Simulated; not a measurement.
# The potential across Te/Pt(111)

A slab of Te/Pt(111) between vacuum on both sides (RPBE, 6 × 6 k-points in the plane). The curve is the electrostatic potential energy of an electron, averaged over planes parallel to the surface; zero is the Fermi level.

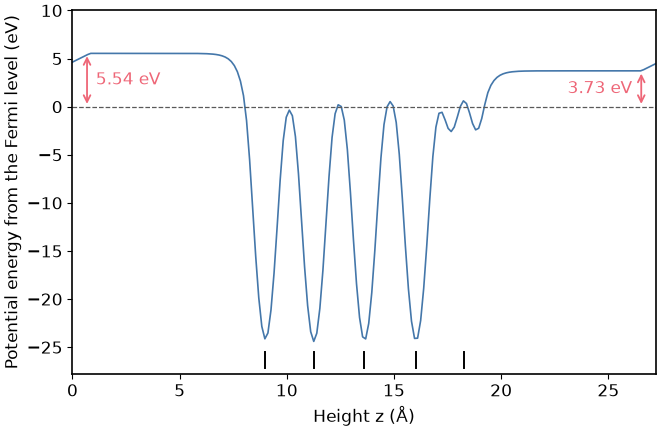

Away from the slab the potential is flat, and its height above the Fermi level is the work function: 3.73 eV on the upper face and 5.54 eV on the lower one. The difference of 1.81 eV is the step that the slab's dipole makes between its two sides. The kink at the cell's edge is the counter-step of the dipole correction. The ticks at the foot mark the five atomic layers, the adsorbate among them, 9.3 Å from the first to the last. There is one Te atom to 13.3 Å² of surface. Te sits on the upper face alone, in fcc hollows; whether it would rather sit elsewhere isn't told here. The lower face is bare. Near the atoms the curve depends on how their cores are smoothed; only its flat parts count here. With so few layers the work function can still change by about a tenth of an eV as the slab grows.

Unless a measurement is named, the values are calculated.

Cost of the run (relaxation of atoms and DOS, RPBE, TePt8, 18 atoms, k-mesh 6×6×1, cutoff 420 eV): 6 min of wall time on 4 threads of Arm Neoverse V1, shared host.
